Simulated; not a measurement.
# C2H4Al (charge +1): molecular dynamics, part 2 of 2

Aim: follow the molecule's vibrations and see whether its bonds hold. The start is relaxed first. Runs: 40 steps of 2 fs at constant energy, with velocities drawn for 300 K; 150 steps of 0.25 fs at constant energy, with velocities drawn for 300 K. SMILES of the start: C=[C+][AlH2].

RKS revPBE-D4/6-31G*. Earlier steps stand in the parts before.

### Step 6. Run 2

150 steps of 0.25 fs at constant energy, with velocities drawn for 300 K, starting from the last frame of an earlier run, with new velocities. H is given a mass of 10 u.

input.yaml reads:

```yaml
crystal:
  periodic: [false, false, false]
  atoms:
    - { symbol: C, position_ang: [-0.989824, 0.235953, -1.173001] }
    - { symbol: C, position_ang: [-0.277308, 0.096976, -0.112533] }
    - { symbol: Al, position_ang: [1.159268, -0.285051, 1.240494] }
    - { symbol: H, position_ang: [-2.117534, 0.337974, -1.134833] }
    - { symbol: H, position_ang: [-0.61087, 0.255939, -2.184705] }
    - { symbol: H, position_ang: [0.82706, -0.022425, 2.759328] }
    - { symbol: H, position_ang: [2.32044, -0.831053, 0.273355] }
total_charge: 1
basis:
  gaussian: { orbitals: "6-31G*" }
hamiltonian:
  xc: revpbe
  dispersion: d4
md:
  timestep: 0.25
  n_steps: 150
  ensemble: nve
  temperature: 300.0
  initial_velocities: maxwell_boltzmann
  seed: 383854
  masses: [{ species: H, mass: 10.0 }]
scf:
  lower_state_search: "off"
```

Started as:

```sh
> dft run input.yaml --threads 1 --pin off --max-ram 2048MiB --backend cpu --events-out ev --progress --plain --runs-dir out
```

Standard output (excerpt; [...] marks lines left out):

```text
Warning: RAYON_NUM_THREADS=1 ignored (pool sized by the plan → 1); use --threads N
[...]
Functional definition: revPBE
[...]
710 factors; their error is unknown
[...]
mean field -8723.01569330 eV, -320.5649140564 hartree, gradient 4.6e-6 eV, S^2 0.000000; 0 other end points of the search recorded, 0 dependent functions left out
[...]
reference -8723.01574394 eV, -320.5649159174 hartree; 14, 14 occupied and 43, 43 virtual orbitals, 710 factors
md step     0: t =     0.00 fs  T =   300.0 K  F+E_penalty+E_count = -8723.25269122 eV  E_kin = 0.193890 eV  conserved = -8723.05880122 eV  (17 SCF iters)
[...]
md step    18: t =     4.50 fs  T =   214.1 K  F+E_penalty+E_count = -8723.19710760 eV  E_kin = 0.138344 eV  conserved = -8723.05876404 eV  (14 SCF iters)
[...]
md step    36: t =     9.00 fs  T =   249.2 K  F+E_penalty+E_count = -8723.21982861 eV  E_kin = 0.161028 eV  conserved = -8723.05880066 eV  (13 SCF iters)
[...]
md step    54: t =    13.50 fs  T =   207.6 K  F+E_penalty+E_count = -8723.19296393 eV  E_kin = 0.134178 eV  conserved = -8723.05878630 eV  (13 SCF iters)
[...]
md step    72: t =    18.00 fs  T =   181.8 K  F+E_penalty+E_count = -8723.17626386 eV  E_kin = 0.117502 eV  conserved = -8723.05876196 eV  (14 SCF iters)
md step    73: t =    18.25 fs  T =   186.2 K  F+E_penalty+E_count = -8723.17909784 eV  E_kin = 0.120334 eV  conserved = -8723.05876392 eV  (14 SCF iters)
md step    74: t =    18.50 fs  T =   191.1 K  F+E_penalty+E_count = -8723.18229651 eV  E_kin = 0.123530 eV  conserved = -8723.05876622 eV  (14 SCF iters)
```

### Step 7. More of the same log: dynamics from the last frame of an earlier run

The log, continued (excerpt; [...] marks lines left out):

```text
md step    75: t =    18.75 fs  T =   196.6 K  F+E_penalty+E_count = -8723.18582341 eV  E_kin = 0.127054 eV  conserved = -8723.05876895 eV  (14 SCF iters)
[...]
md step    94: t =    23.50 fs  T =   293.1 K  F+E_penalty+E_count = -8723.24827579 eV  E_kin = 0.189452 eV  conserved = -8723.05882354 eV  (14 SCF iters)
[...]
md step   113: t =    28.25 fs  T =   195.8 K  F+E_penalty+E_count = -8723.18533285 eV  E_kin = 0.126577 eV  conserved = -8723.05875583 eV  (13 SCF iters)
[...]
md step   132: t =    33.00 fs  T =   264.2 K  F+E_penalty+E_count = -8723.22958022 eV  E_kin = 0.170774 eV  conserved = -8723.05880656 eV  (22 SCF iters)
[...]
md step   149: t =    37.25 fs  T =   272.5 K  F+E_penalty+E_count = -8723.23492468 eV  E_kin = 0.176120 eV  conserved = -8723.05880441 eV  (22 SCF iters)
[...]
md step   150: t =    37.50 fs  T =   266.7 K  F+E_penalty+E_count = -8723.23115788 eV  E_kin = 0.172356 eV  conserved = -8723.05880140 eV  (22 SCF iters)
Total energy: -8723.23120884 eV, -320.5728341063 hartree
Atom 0 at    -1.134864     0.262775    -1.085320 Å, force     0.975766    -0.296622    -0.801712 eV/Å
Atom 1 at    -0.270817    -0.000404    -0.161384 Å, force    -0.480310     0.181624     0.233615 eV/Å
Atom 2 at     1.202841    -0.331148     1.218245 Å, force     0.276025     0.000245    -0.657628 eV/Å
Atom 3 at    -2.199790     0.515540    -1.206330 Å, force     0.141351     0.010313     0.185414 eV/Å
Atom 4 at    -0.526397     0.150079    -2.064784 Å, force    -0.573996     0.088178     0.660414 eV/Å
Atom 5 at     0.711548     0.020543     2.666791 Å, force    -0.115973    -0.030886     0.144970 eV/Å
Atom 6 at     2.482579    -0.736601     0.330863 Å, force    -0.222863     0.047148     0.234927 eV/Å
Dipole moment:    -0.252911     0.039763    -0.300190 e Å
Checks for a lower state left out: stability, starts, cluster_reference, orbital_swaps, neighbouring_geometries, increment
```

Run time: 1.8 min. Hardware: 1 thread of Arm Neoverse V2, shared host; peak memory 0.083 GiB.

### Step 8. What the atoms did

The trajectory, every 11 steps (energies from step 0):

```tsv
time (fs)	T (K)	potential energy change (meV/atom)	total energy change (meV/atom)
0.0	300	0.0	0.00
2.8	232	6.3	0.01
5.5	216	7.7	0.00
8.2	243	5.2	0.00
11.0	247	4.9	0.00
13.8	203	9.0	0.00
16.5	169	12.1	0.01
19.2	209	8.4	0.00
22.0	279	2.0	0.00
24.8	282	1.6	0.00
27.5	212	8.2	0.00
30.2	194	9.8	0.01
33.0	264	3.3	0.00
35.8	295	0.5	0.00
37.5	267	3.1	0.00
```

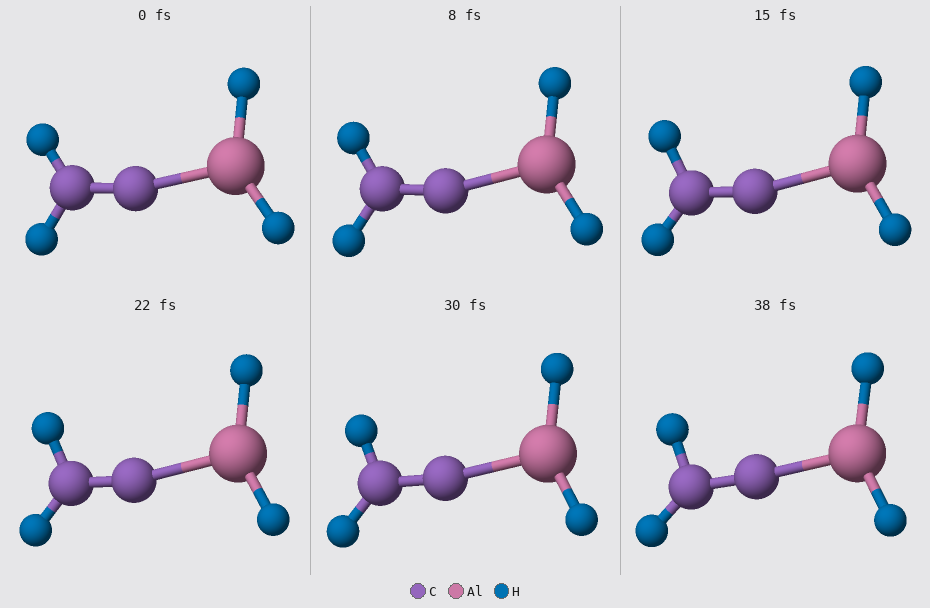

The system at six times, viewed from a chosen angle. Sticks join atoms within a bonding distance in each frame.

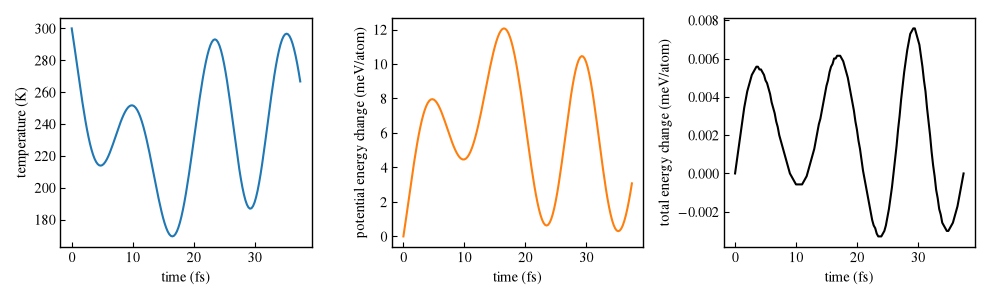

Time series of the run, each on its own scale.

### Step 9. Positions and forces

Positions (Å) and forces (eV/Å):

```xyz
7
time_fs=4.8 T=214 dE=0.0557
C    -0.995    0.217   -1.180   -2.130    0.383    1.038
C    -0.299    0.100   -0.094    0.417   -0.196   -0.556
Al    1.178   -0.297    1.234   -0.355    0.125    0.469
H    -2.153    0.366   -1.144    1.536   -0.163    0.065
H    -0.592    0.256   -2.183    0.431   -0.128   -0.700
H     0.808   -0.010    2.758    0.067   -0.085   -0.203
H     2.338   -0.821    0.287    0.032    0.063   -0.113
7
time_fs=9.5 T=251 dE=0.0315
C    -1.036    0.204   -1.170   -0.473    0.479    0.402
C    -0.314    0.099   -0.085    0.136   -0.219   -1.103
Al    1.194   -0.307    1.230   -0.626    0.269    0.591
H    -2.158    0.391   -1.151    0.885   -0.181    0.012
H    -0.565    0.254   -2.194   -0.193   -0.212    0.606
H     0.791    0.001    2.752    0.117   -0.126   -0.303
H     2.357   -0.809    0.297    0.154   -0.010   -0.205
7
time_fs=14.0 T=198 dE=0.0660
C    -1.082    0.200   -1.153    1.637    0.321   -0.464
C    -0.325    0.095   -0.094    0.183   -0.270   -0.860
Al    1.205   -0.316    1.231   -0.720    0.322    0.372
H    -2.147    0.411   -1.158   -0.649    0.042   -0.043
H    -0.543    0.247   -2.193   -0.725   -0.252    1.446
H     0.777    0.008    2.740    0.108   -0.130   -0.269
H     2.377   -0.798    0.304    0.165   -0.033   -0.182
7
time_fs=18.8 T=197 dE=0.0669
C    -1.105    0.202   -1.144    1.774    0.245   -1.097
C    -0.333    0.086   -0.118    0.769   -0.372    0.193
Al    1.211   -0.322    1.235   -0.644    0.290   -0.070
H    -2.147    0.434   -1.166   -1.257    0.168   -0.093
H    -0.534    0.234   -2.164   -0.754   -0.220    1.247
H     0.764    0.013    2.723    0.056   -0.103   -0.116
H     2.402   -0.787    0.307    0.056   -0.008   -0.064
7
time_fs=23.5 T=293 dE=0.0044
C    -1.099    0.208   -1.153   -0.290    0.439   -0.163
C    -0.327    0.070   -0.138    0.971   -0.390    0.790
Al    1.212   -0.326    1.238   -0.424    0.198   -0.506
H    -2.170    0.459   -1.176   -0.064   -0.078   -0.052
H    -0.541    0.217   -2.110   -0.067   -0.149   -0.246
H     0.753    0.016    2.703   -0.017   -0.059    0.101
H     2.428   -0.776    0.309   -0.109    0.039    0.075
7
time_fs=28.0 T=200 dE=0.0644
C    -1.097    0.221   -1.162   -1.317    0.401    2.177
C    -0.307    0.048   -0.146    0.115   -0.160    0.123
Al    1.209   -0.328    1.238   -0.139    0.093   -0.770
H    -2.195    0.481   -1.187    0.842   -0.249    0.005
H    -0.548    0.198   -2.064    0.818   -0.138   -1.981
H     0.742    0.018    2.686   -0.085   -0.021    0.270
H     2.451   -0.765    0.312   -0.234    0.073    0.177
7
time_fs=32.8 T=257 dE=0.0275
C    -1.114    0.241   -1.137   -0.241    0.074    1.657
C    -0.284    0.023   -0.152   -0.631    0.124   -0.254
Al    1.205   -0.330    1.231    0.147    0.011   -0.844
H    -2.205    0.500   -1.198    0.762   -0.182    0.110
H    -0.541    0.175   -2.052    0.373   -0.099   -1.209
H     0.728    0.019    2.673   -0.130   -0.006    0.299
H     2.470   -0.751    0.319   -0.281    0.077    0.241
7
time_fs=37.5 T=267 dE=0.0215
C    -1.135    0.263   -1.085    0.976   -0.297   -0.802
C    -0.271    0.000   -0.161   -0.480    0.182    0.234
Al    1.203   -0.331    1.218    0.276    0.000   -0.658
H    -2.200    0.515   -1.206    0.141    0.010    0.185
H    -0.526    0.150   -2.065   -0.574    0.088    0.660
H     0.712    0.021    2.667   -0.116   -0.031    0.145
H     2.483   -0.737    0.331   -0.223    0.047    0.235
```

On run 2: The temperature starts at 300 K and averages 250 K in the second half, where it ranges from 187 to 297 K. The total energy strays from its start by at most 0.01 meV/atom, under 0.1 % of the mean kinetic energy, which is good for a step of 0.25 fs. The bonding pattern survives the run.

### Step 10. What came out

What follows sums up all 2 parts.

| quantity | value |
| --- | --- |
| relaxation of the start | 5 moves, 0.333 eV lower |
| run 1: length | 40 steps of 2 fs |
| run 1: temperature, first and last step | 300 and 174 K |
| run 1: temperature, second half | mean 141 K, from 66 to 211 K |
| run 1: potential energy, second half | +15 meV/atom from this run's first step |
| run 1: largest change of the total energy | 1.41 meV/atom |
| run 1: bonds formed or broken | 0 |
| run 2: length | 150 steps of 0.25 fs |
| run 2: temperature, first and last step | 300 and 267 K |
| run 2: temperature, second half | mean 250 K, from 187 to 297 K |
| run 2: potential energy, second half | +5 meV/atom from this run's first step |
| run 2: largest change of the total energy | 0.01 meV/atom |
| run 2: bonds formed or broken | 0 |

What this shows: Mean temperatures of the second halves: 141 K, 250 K. No bond formed or broke in any run. Averages from a run of 38 fs with 7 atoms are rough.
